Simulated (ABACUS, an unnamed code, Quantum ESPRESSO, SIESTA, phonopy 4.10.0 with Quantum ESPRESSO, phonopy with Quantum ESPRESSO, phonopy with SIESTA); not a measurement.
**KSi3 (Pm-3m): modes at Γ in several programs**

Is this structure of KSi3 (Pm-3m) stable at the zone centre, and do the programs agree?

Program: Quantum ESPRESSO 7.5. Level of theory: DFT PBE, scalar-relativistic, plane waves, PseudoDojo norm-conserving pseudopotentials (first level). Results are calculated unless marked as measured.

The structure was built from a prototype and need not be the compound's stable phase.

### 1. The starting structure

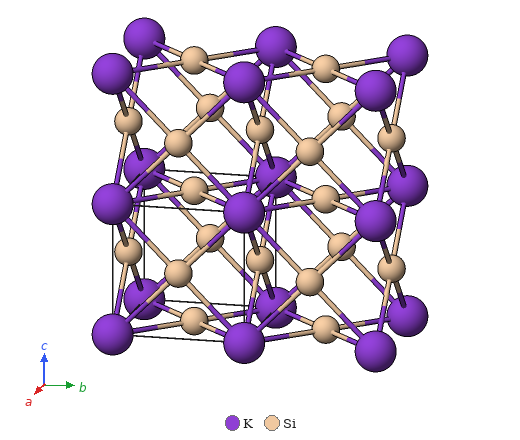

The starting structure, seen slightly off an axis (potassium purple, silicon light orange). 1×2×2 cells are drawn. Some periodic images of atoms are drawn too.

### 2. A probe with smearing

A cheap run with smearing and empty bands tells whether the crystal has a gap, which sets the smearing width and the k meshes later on.

This step: DFT PBE, scalar-relativistic, plane waves, PAW; PAW set soft_1 (unnamed code).

The input, input.yaml:

```yaml
crystal:
  lattice:
    - [4.82487091, 0.0, 0.0]
    - [0.0, 4.82487091, 0.0]
    - [0.0, 0.0, 4.82487091]
  atoms:
    - { symbol: K, position: [0.0, 0.0, 0.0] }
    - { symbol: Si, position: [0.0, 0.5, 0.5] }
    - { symbol: Si, position: [0.5, 0.0, 0.5] }
    - { symbol: Si, position: [0.5, 0.5, 0.0] }
kpoints:
  mp_grid: { grid: [4, 4, 4] }
hamiltonian:
  xc: pbe
  pseudopotentials: { kind: paw, paw: { folder: soft_1 } }
scf:
  occupations: { method: gaussian, width: 0.1 }
output:
  forces: true
  stress: true
  eigenvalues: true
```

On the command line:

```sh
$ dft run input.yaml --threads 2 --pin off --max-ram 5120MiB --backend cpu --events-out ev --progress --plain --runs-dir out
```

Numbers of over 12 decimals in the logs are rounded to 6 here.

The program printed:

```text
Engine: dft, x86_64-unknown-linux-gnu
Pseudopotentials: kind: paw
Pseudopotential: K, paw, valence charge 9, recommended cutoff 420 eV (normal), soft_1/K.paw
Pseudopotential: Si, paw, valence charge 4, recommended cutoff 420 eV (normal), soft_1/Si.paw
Functional definition: PBE
  parameter kappa = 0.804
  parameter beta = 0.066725
  exchange = pbe_x(kappa = kappa, mu = beta*pi^2/3)
  correlation = pbe_c(beta = beta)
Crystal: 4 atoms, lattice volume = 112.320 Å³
Basis set: ecut = 420 eV, 2205 PW (Γ), exchange–correlation on 72×72×72 points (8 copies of the dense FFT grid, shifted against one another)
Bands: 15, of which v1, the nominal top of the filled ones, is band 11 counted from 1 (10 counted from 0)
Symmetry: 48 space group operations
Space group: Pm-3m (ITA 221), of the structure as read, at distance tolerance 4.8e-5 Å
k-points: 10 of 64
Non-local potential: K, projectors of the file, l = 0: 3, l = 1: 2, l = 2: 2
[...]
E_smearing   = -0.022441  (= −TS)
  E_closure    = 0.000000  (closes the sum)
  Σ components = -3441.066972   (vs F -3441.066972, Δ=0.00e0)
--- Forces (eV/Å), atoms counted from 1 ---
  atom   1  K     -0.00000000    -0.00000000     0.00000000
  atom   2  Si     0.00000000     0.00000000     0.00000000
  atom   3  Si    -0.00000000    -0.00000000     0.00000000
  atom   4  Si    -0.00000000    -0.00000000    -0.00000000
  max |Σ_I F_I| component: 2.63e-31 eV/Å
--- Stress (GPa, compression-positive) ---
       -7.829469       0.000000       0.000000
       -0.000000      -7.829469      -0.000000
        0.000000      -0.000000      -7.829469
  P = ⅓ Tr σ = -7.8295 GPa (-78.295 kbar)
--- Band table (eV; the first three rows and the last of 10) ---
  k-point 0: bands = [... 7 lower, 2.4039, 2.4039, 2.4039, 5.8601, 5.8601, 5.8601, 7.1896, 8.0170]
  k-point 1: bands = [... 7 lower, 2.6058, 2.6058, 3.1994, 4.7935, 5.1358, 5.1358, 6.6581, 7.4297]
  k-point 2: bands = [... 7 lower, 2.9058, 2.9058, 4.0950, 4.4528, 4.4528, 4.5322, 5.0312, 7.1438]
  k-point 9: bands = [... 7 lower, 0.8046, 2.1399, 2.1399, 2.1399, 7.4255, 8.2157, 8.2157, 8.2157]
[key lines of the parts left out:]
SCF converged after 7 iterations
Free energy (F): -3441.066972 eV
Fermi energy:    4.239956 eV
```

Run time: 1.3 s. Hardware: 2 threads of AMD EPYC 7R13 (Zen 3), shared host; peak memory 0.34 GiB.

Numbers from this step:

| Quantity | Value |
| --- | --- |
| pressure | -7.829 GPa |
| volume per atom | 28.08 Å³ |
| gap on the k-mesh | 0 eV |

No gap opens on this mesh, so smearing is kept; the start stands at -7.8 GPa.

### 3. The level's own cell, ABACUS PBE

A level has its own equilibrium cell, which is sought here; levels that aren't relaxed below take the first one's cell. Plane waves with PseudoDojo NC potentials: the basis doesn't move with the atoms and converges with the cutoff.

This step: DFT PBE, scalar-relativistic, plane waves, PseudoDojo norm-conserving pseudopotentials (ABACUS 3.10.1).

The input, relax.py:

```python
import os
import numpy as np
from ase.io import read, write
import re
import subprocess
from ase.calculators.calculator import Calculator, all_changes
from ase.data import atomic_masses, atomic_numbers
from ase.units import Bohr, GPa
from ase.constraints import FixSymmetry
from ase.optimize import BFGS
from ase.filters import FrechetCellFilter

INPUT = """INPUT_PARAMETERS
calculation scf
basis_type pw
dft_functional pbe
ecutwfc 77.0
pseudo_dir ../pseudo
smearing_method fd
smearing_sigma 0.00735
scf_thr 1e-10
scf_nmax 200
mixing_type broyden
mixing_beta 0.5
symmetry 1
cal_force 1
cal_stress 1
"""
KPT = "K_POINTS\n0\nGamma\n10 10 10 0 0 0\n"


class Abacus(Calculator):
    implemented_properties = ['energy', 'free_energy', 'forces', 'stress']

    def calculate(self, atoms=None, properties=None, system_changes=all_changes):
        super().calculate(atoms, properties, system_changes)
        a, d = self.atoms, self.directory
        elements = list(dict.fromkeys(a.symbols))
        stru = 'ATOMIC_SPECIES\n' + ''.join(f'{e} {atomic_masses[atomic_numbers[e]]:.4f} {e}.upf\n' for e in elements)
        stru += f'\nLATTICE_CONSTANT\n{1 / Bohr:.10f}\n\nLATTICE_VECTORS\n' + ''.join('%.10f %.10f %.10f\n' % tuple(v) for v in a.cell)
        stru += '\nATOMIC_POSITIONS\nDirect\n'
        for e in elements:
            x = a.get_scaled_positions(wrap=False)[a.symbols == e]
            stru += f'\n{e}\n0.0\n{len(x)}\n' + ''.join('%.10f %.10f %.10f 1 1 1\n' % tuple(v) for v in x)
        os.makedirs(d, exist_ok=True)
        for name, text in (('INPUT', INPUT), ('KPT', KPT), ('STRU', stru)):
            open(f'{d}/{name}', 'w').write(text)
        subprocess.run('abacus > abacus.out', shell=True, cwd=d, check=True)
        log = open(f'{d}/OUT.ABACUS/running_scf.log').read()
        if 'convergence has not been achieved' in log:
            raise RuntimeError('SCF not converged')
        rows = lambda head, n, k: np.array([l.split()[-3:] for l in log.split(head)[-1].split('\n') if len(l.split()) == k and re.search(r'\d\.\d', l)][:n], float)
        self.results['energy'] = self.results['free_energy'] = float(re.findall(r'!FINAL_ETOT_IS\s+(\S+)', log)[-1])
        self.results['forces'] = rows('TOTAL-FORCE (eV/Angstrom)', len(a), 4)
        if 'TOTAL-STRESS' in log:
            self.results['stress'] = -rows('TOTAL-STRESS (KBAR)', 3, 3).flat[[0, 4, 8, 5, 2, 1]] * 0.1 * GPa


def calculator(label):
    return Abacus(directory=label)

atoms = read('POSCAR')
atoms.set_constraint(FixSymmetry(atoms, symprec=1e-3))
atoms.calc = calculator('relax')
opt = BFGS(FrechetCellFilter(atoms), trajectory='relax.traj')
if not opt.run(fmax=0.002, steps=80):
    raise RuntimeError('relaxation not converged')
print('cell', atoms.cell.cellpar().round(4), 'volume per atom', round(atoms.get_volume() / len(atoms), 4))
```

The input, POSCAR:

```
K  Si
 1.0000000000000000
     4.8248709099999996    0.0000000000000000    0.0000000000000000
     0.0000000000000000    4.8248709099999996    0.0000000000000000
     0.0000000000000000    0.0000000000000000    4.8248709099999996
 K   Si 
   1   3
Direct
  0.0000000000000000  0.0000000000000000  0.0000000000000000
  0.0000000000000000  0.5000000000000000  0.5000000000000000
  0.5000000000000000  0.0000000000000000  0.5000000000000000
  0.5000000000000000  0.5000000000000000  0.0000000000000000
```

On the command line:

```sh
$ OMP_NUM_THREADS=2 python relax.py
```

The program printed:

```text
Info: Local MPI proc number: 1,OpenMP thread number: 2,Total thread number: 2,Local thread limit: 48
```

The run was cut off at its time limit.

The time allotted to this level ran out, so this level gives no phonons.

### 4. The level's own cell, Quantum ESPRESSO PBE

A level has its own equilibrium cell, which is sought here; levels that aren't relaxed below take the first one's cell. Plane waves with PseudoDojo NC potentials: the basis doesn't move with the atoms and converges with the cutoff.

This step: DFT PBE, scalar-relativistic, plane waves, PseudoDojo norm-conserving pseudopotentials (Quantum ESPRESSO 7.5).

The input, relax.py:

```python
import os
import numpy as np
from ase.io import read, write
from ase.calculators.espresso import Espresso, EspressoProfile
from ase.constraints import FixSymmetry
from ase.optimize import BFGS
from ase.filters import FrechetCellFilter

def calculator(label):
    return Espresso(profile=EspressoProfile(command='mpirun -n 2 pw.x -nk 2', pseudo_dir=os.path.abspath('pseudo')), directory=label,
                    pseudopotentials={'K': 'K.upf', 'Si': 'Si.upf'}, kpts=(10, 10, 10),
                    input_data=dict(ecutwfc=77.0, ecutrho=308.0, occupations='smearing', smearing='fd', degauss=0.00735, conv_thr=1e-10,
                                    mixing_beta=0.7, electron_maxstep=200, tprnfor=True, tstress=True))

atoms = read('POSCAR')
atoms.set_constraint(FixSymmetry(atoms, symprec=1e-3))
atoms.calc = calculator('relax')
opt = BFGS(FrechetCellFilter(atoms), trajectory='relax.traj')
if not opt.run(fmax=0.002, steps=80):
    raise RuntimeError('relaxation not converged')
print('cell', atoms.cell.cellpar().round(4), 'volume per atom', round(atoms.get_volume() / len(atoms), 4))
```

POSCAR is that of step 3.

On the command line:

```sh
$ python relax.py
```

The program printed:

```text
[clock times left out]
Step          Energy          fmax
BFGS:    0    -1159.159469        1.315468
BFGS:    1    -1159.232696        1.282542
BFGS:    2    -1159.877899        0.839233
BFGS:    3    -1160.199292        0.193917
BFGS:    4    -1160.212573        0.050191
BFGS:    5    -1160.213474        0.002162
BFGS:    6    -1160.213476        0.000018
cell [ 4.2932  4.2932  4.2932 90.     90.     90.    ] volume per atom 19.782
```

The steps of the relaxation:

| step | energy less that of the first step (eV) | volume (Å³) |
| --- | --- | --- |
| 1 | 0.0000 | 112.32 |
| 2 | -0.0732 | 110.75 |
| 3 | -0.7184 | 95.32 |
| 4 | -1.0398 | 82.04 |
| 5 | -1.0531 | 78.43 |
| 6 | -1.0540 | 79.16 |
| 7 | -1.0540 | 79.13 |

| conventional cell, symmetrised | before | after | change |
| --- | --- | --- | --- |
| a (Å) | 4.825 | 4.293 | -11.0 % |
| b (Å) | 4.825 | 4.293 | -11.0 % |
| c (Å) | 4.825 | 4.293 | -11.0 % |
| volume (Å³/atom) | 28.08 | 19.78 | -29.6 % |

Final coordinates:

```
CELL_PARAMETERS angstrom
4.29316 0.00000 0.00000
0.00000 4.29316 0.00000
0.00000 0.00000 4.29316
ATOMIC_POSITIONS crystal
K 0.00000 0.00000 0.00000
Si 0.00000 0.50000 0.50000
Si 0.50000 0.00000 0.50000
Si 0.50000 0.50000 0.00000
```

Worked out from the results:

| Item | Value |
| --- | --- |
| volume per atom | 19.78 Å³ |

The cutoff is raised for this step, since the stress converges more slowly than the forces and a low one would shrink the cell.

### 5. Forces on displaced atoms, Quantum ESPRESSO PBE (own cell)

At the zone centre all cells move alike, so single atoms of the unit cell are moved, by 0.01 Å along the few directions that symmetry leaves unlike.

The input, forces.py:

```python
import os
import numpy as np
from ase.io import read, write
from ase.calculators.espresso import Espresso, EspressoProfile
from glob import glob

def calculator(label):
    return Espresso(profile=EspressoProfile(command='mpirun -n 2 pw.x -nk 2', pseudo_dir=os.path.abspath('pseudo')), directory=label,
                    pseudopotentials={'K': 'K.upf', 'Si': 'Si.upf'}, kpts=(10, 10, 10),
                    input_data=dict(ecutwfc=66.0, ecutrho=264.0, occupations='smearing', smearing='fd', degauss=0.00735, conv_thr=1e-10,
                                    mixing_beta=0.7, electron_maxstep=200, tprnfor=True, tstress=False))

forces = []
for name in sorted(glob('POSCAR-*')):
    atoms = read(name, format='vasp')
    atoms.calc = calculator(name.replace('POSCAR', 'disp'))
    forces.append(atoms.get_forces())
    print(name, 'energy', round(atoms.get_potential_energy(), 6), 'eV  largest force', round(float(abs(forces[-1]).max()), 5), 'eV/A', flush=True)
np.save('forces.npy', np.array(forces))
```

The input, POSCAR:

```
K  Si
 1.0000000000000000
     4.2931580000000018    0.0000000000000000    0.0000000000000000
     0.0000000000000000    4.2931580000000018    0.0000000000000000
     0.0000000000000000    0.0000000000000000    4.2931580000000018
 K   Si 
   1   3
Direct
  0.0000000000000000  0.0000000000000000  0.0000000000000000
  0.0000000000000000  0.5000000000000000  0.5000000000000000
  0.5000000000000000  0.0000000000000000  0.5000000000000000
  0.5000000000000000  0.5000000000000000  0.0000000000000000
```

The input, displace.py:

```python
import phonopy
from phonopy.interface.calculator import read_crystal_structure, write_supercells_with_displacements

cell, info = read_crystal_structure('POSCAR', interface_mode='vasp')
ph = phonopy.Phonopy(cell, supercell_matrix=[1, 1, 1], primitive_matrix='P')
ph.generate_displacements(distance=0.01)
write_supercells_with_displacements('vasp', ph.supercell, ph.supercells_with_displacements)
ph.save('phonopy_disp.yaml')
print(len(ph.supercells_with_displacements), 'displaced supercells of', len(ph.supercell), 'atoms')
```

On the command line:

```sh
$ python displace.py
$ python forces.py
```

The program printed:

```text
POSCAR-001 energy -1160.211849 eV  largest force 0.07046 eV/A
POSCAR-002 energy -1160.212259 eV  largest force 0.02706 eV/A
```

The largest force components lie between 0.027 and 0.070 eV/Å.

### 6. Force constants by phonopy, Quantum ESPRESSO PBE (own cell)

Forces over shifts give the constants, symmetry fills in the rest, and the drift of the forces is removed so that the acoustic modes vanish at Γ.

The input, phonons.py:

```python
import numpy as np
import phonopy

ph = phonopy.load('phonopy_disp.yaml', produce_fc=False, is_nac=False)
f = np.load('forces.npy')
ph.forces = f - f.mean(axis=1, keepdims=True)
ph.produce_force_constants()
ph.symmetrize_force_constants()
ph.run_qpoints([[0, 0, 0]])
print('THz', np.round(ph.qpoints.frequencies[0], 3))
ph.set_irreps([0, 0, 0], degeneracy_tolerance=0.05)
ph.show_irreps()
```

On the command line:

```sh
$ python phonons.py
```

The program printed:

```text
THz [-6.721 -6.721 -6.721 -0.     0.     0.     3.318  3.318  3.318  8.448
  8.448  8.448]

-------------------------------
  Irreducible representations
-------------------------------
q-point: [0. 0. 0.]
Point group: m-3m
Point group at q-point: m-3m

Original rotation matrices:

     1         2         3         4         5         6
 --------  --------  --------  --------  --------  --------
  1  0  0  -1  0  0   0 -1  0   0  1  0  -1  0  0   1  0  0
  0  1  0   0 -1  0   1  0  0  -1  0  0   0 -1  0   0  1  0
  0  0  1   0  0 -1   0  0  1   0  0 -1   0  0  1   0  0 -1

     7         8         9        10        11        12
 --------  --------  --------  --------  --------  --------
  0  1  0   0 -1  0   1  0  0  -1  0  0   0 -1  0   0  1  0
 -1  0  0   1  0  0   0 -1  0   0  1  0  -1  0  0   1  0  0
  0  0  1   0  0 -1   0  0 -1   0  0  1   0  0 -1   0  0  1

    13        14        15        16        17        18
 --------  --------  --------  --------  --------  --------
 -1  0  0   1  0  0   0  1  0   0 -1  0   0  0  1   0  0 -1
  0  1  0   0 -1  0   1  0  0  -1  0  0   1  0  0  -1  0  0
  0  0 -1   0  0  1   0  0 -1   0  0  1   0  1  0   0 -1  0

    19        20        21        22        23        24
 --------  --------  --------  --------  --------  --------
  0  0  1   0  0 -1   0  0  1   0  0 -1   0  0  1   0  0 -1
  0 -1  0   0  1  0  -1  0  0   1  0  0   0  1  0   0 -1  0
  1  0  0  -1  0  0   0 -1  0   0  1  0  -1  0  0   1  0  0

    25        26        27        28        29        30
 --------  --------  --------  --------  --------  --------
  0  0 -1   0  0  1   0  0 -1   0  0  1   0  0 -1   0  0  1
  1  0  0  -1  0  0   0 -1  0   0  1  0  -1  0  0   1  0  0
  0 -1  0   0  1  0  -1  0  0   1  0  0   0  1  0   0 -1  0

    31        32        33        34        35        36
 --------  --------  --------  --------  --------  --------
  0  0 -1   0  0  1   0  1  0   0 -1  0   1  0  0  -1  0  0
[...]
37        38        39        40        41        42
 --------  --------  --------  --------  --------  --------
[...]
43        44        45        46        47        48
 --------  --------  --------  --------  --------  --------
[...]
Transformation matrix:

 1.000  0.000  0.000
 0.000  1.000  0.000
 0.000  0.000  1.000

Rotation matrices after transformation matrix:

     E         i        C4        S4       C4^2       sgh
 --------  --------  --------  --------  --------  --------
[...]
C4        S4       C4^2       sgh       C2        sgd
 --------  --------  --------  --------  --------  --------
[...]
C4^2       sgh       C2        sgd       C3        S6
 --------  --------  --------  --------  --------  --------
[...]
C2        sgd       C3        S6        C4        S4
 --------  --------  --------  --------  --------  --------
[...]
C3        S6        C2        sgd       C3        S6
 --------  --------  --------  --------  --------  --------
[...]
C4        S4        C3        S6        C4        S4
 --------  --------  --------  --------  --------  --------
[...]
0  1  0   0 -1  0   0  0  1   0  0 -1   0  0  1   0  0 -1
  1  0  0  -1  0  0   1  0  0  -1  0  0   0 -1  0   0  1  0

    C3        S6        C2        sgd       C3        S6
 --------  --------  --------  --------  --------  --------
  0 -1  0   0  1  0  -1  0  0   1  0  0   0 -1  0   0  1  0
  0  0  1   0  0 -1   0  0  1   0  0 -1   0  0 -1   0  0  1
 -1  0  0   1  0  0   0  1  0   0 -1  0   1  0  0  -1  0  0

    C2        sgd       C3        S6        C4        S4
 --------  --------  --------  --------  --------  --------
 -1  0  0   1  0  0   0  1  0   0 -1  0   1  0  0  -1  0  0
  0  0 -1   0  0  1   0  0 -1   0  0  1   0  0 -1   0  0  1
  0 -1  0   0  1  0  -1  0  0   1  0  0   0  1  0   0 -1  0

Character table:

  1 (  -6.721): T1u
    ( 3,   0.0) ( 3, 180.0) ( 1,   0.0) ( 1, 180.0) ( 1, 180.0) ( 1,   0.0)
    ( 1,   0.0) ( 1, 180.0) ( 1, 180.0) ( 1,   0.0) ( 1, 180.0) ( 1,   0.0)
    ( 1, 180.0) ( 1,   0.0) ( 1, 180.0) ( 1,   0.0) ( 0,   0.0) ( 0,   0.0)
    ( 1, 180.0) ( 1,   0.0) ( 0,   0.0) ( 0,   0.0) ( 1,   0.0) ( 1, 180.0)
    ( 0,   0.0) ( 0,   0.0) ( 1, 180.0) ( 1,   0.0) ( 0,   0.0) ( 0,   0.0)
    ( 1,   0.0) ( 1, 180.0) ( 0,   0.0) ( 0,   0.0) ( 1,   0.0) ( 1, 180.0)
    ( 0,   0.0) ( 0,   0.0) ( 1, 180.0) ( 1,   0.0) ( 0,   0.0) ( 0,   0.0)
    ( 1, 180.0) ( 1,   0.0) ( 0,   0.0) ( 0,   0.0) ( 1,   0.0) ( 1, 180.0)

  4 (   0.000): T1u
    ( 3,   0.0) ( 3, 180.0) ( 1,   0.0) ( 1, 180.0) ( 1, 180.0) ( 1,   0.0)
    ( 1,   0.0) ( 1, 180.0) ( 1, 180.0) ( 1,   0.0) ( 1, 180.0) ( 1,   0.0)
    ( 1, 180.0) ( 1,   0.0) ( 1, 180.0) ( 1,   0.0) ( 0,   0.0) ( 0,   0.0)
    ( 1, 180.0) ( 1,   0.0) ( 0,   0.0) ( 0,   0.0) ( 1,   0.0) ( 1, 180.0)
    ( 0,   0.0) ( 0,   0.0) ( 1, 180.0) ( 1,   0.0) ( 0,   0.0) ( 0,   0.0)
    ( 1,   0.0) ( 1, 180.0) ( 0,   0.0) ( 0,   0.0) ( 1,   0.0) ( 1, 180.0)
    ( 0,   0.0) ( 0,   0.0) ( 1, 180.0) ( 1,   0.0) ( 0,   0.0) ( 0,   0.0)
    ( 1, 180.0) ( 1,   0.0) ( 0,   0.0) ( 0,   0.0) ( 1,   0.0) ( 1, 180.0)

  7 (   3.318): T2u
[...]
10 (   8.448): T1u
    ( 3,   0.0) ( 3, 180.0) ( 1,   0.0) ( 1, 180.0) ( 1, 180.0) ( 1,   0.0)
    ( 1,   0.0) ( 1, 180.0) ( 1, 180.0) ( 1,   0.0) ( 1, 180.0) ( 1,   0.0)
    ( 1, 180.0) ( 1,   0.0) ( 1, 180.0) ( 1,   0.0) ( 0,   0.0) ( 0,   0.0)
    ( 1, 180.0) ( 1,   0.0) ( 0,   0.0) ( 0,   0.0) ( 1,   0.0) ( 1, 180.0)
    ( 0,   0.0) ( 0,   0.0) ( 1, 180.0) ( 1,   0.0) ( 0,   0.0) ( 0,   0.0)
    ( 1,   0.0) ( 1, 180.0) ( 0,   0.0) ( 0,   0.0) ( 1,   0.0) ( 1, 180.0)
    ( 0,   0.0) ( 0,   0.0) ( 1, 180.0) ( 1,   0.0) ( 0,   0.0) ( 0,   0.0)
    ( 1, 180.0) ( 1,   0.0) ( 0,   0.0) ( 0,   0.0) ( 1,   0.0) ( 1, 180.0)
```

Numbers from this step:

- highest optical zone-centre mode (no LO-TO term): 281.8 cm⁻¹
- lowest optical zone-centre mode: -224.2 cm⁻¹

No LO-TO term; unit eigenvectors of the mass-weighted matrix. The modes at Γ (shares of kinetic energy by element, %) (negative means imaginary):

| mode | frequency (cm⁻¹) | symmetry | K % | Si % |
| --- | --- | --- | --- | --- |
| 1 | -224.2 | T1u | 4 | 96 |
| 2 | -224.2 | T1u | 4 | 96 |
| 3 | -224.2 | T1u | 4 | 96 |
| 4 | 0.0 | T1u | 32 | 68 |
| 5 | 0.0 | T1u | 32 | 68 |
| 6 | 0.0 | T1u | 32 | 68 |
| 7 | 110.7 | T2u | 0 | 100 |
| 8 | 110.7 | T2u | 0 | 100 |
| 9 | 110.7 | T2u | 0 | 100 |
| 10 | 281.8 | T1u | 64 | 36 |
| 11 | 281.8 | T1u | 64 | 36 |
| 12 | 281.8 | T1u | 64 | 36 |

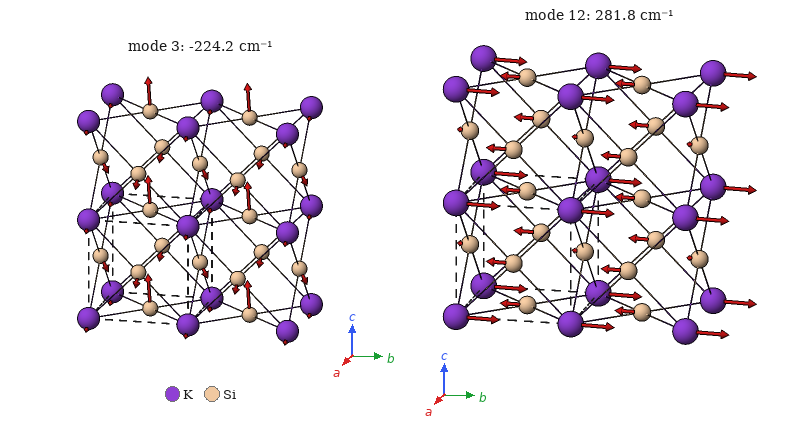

Displacement patterns of modes 3 and 12 at Γ; arrows are exaggerated. 1×2×2 cells are drawn. Some periodic images of atoms are drawn too.

The lowest optical mode at Γ is imaginary, 224i cm⁻¹.

(Continued in part 2 of 2.)

[Host names and launcher messages were left out of these logs when they were recorded.]

[Logs are printed without paths, hosts, clocks, repeated set-up lines and the standing remarks that a program may print on its own settings, such as how far it seeks lower states.]

[Hosts, paths, dates, database ids (printed as entryN), source tags and the programs' standing remarks are cut or masked in the printed files.]
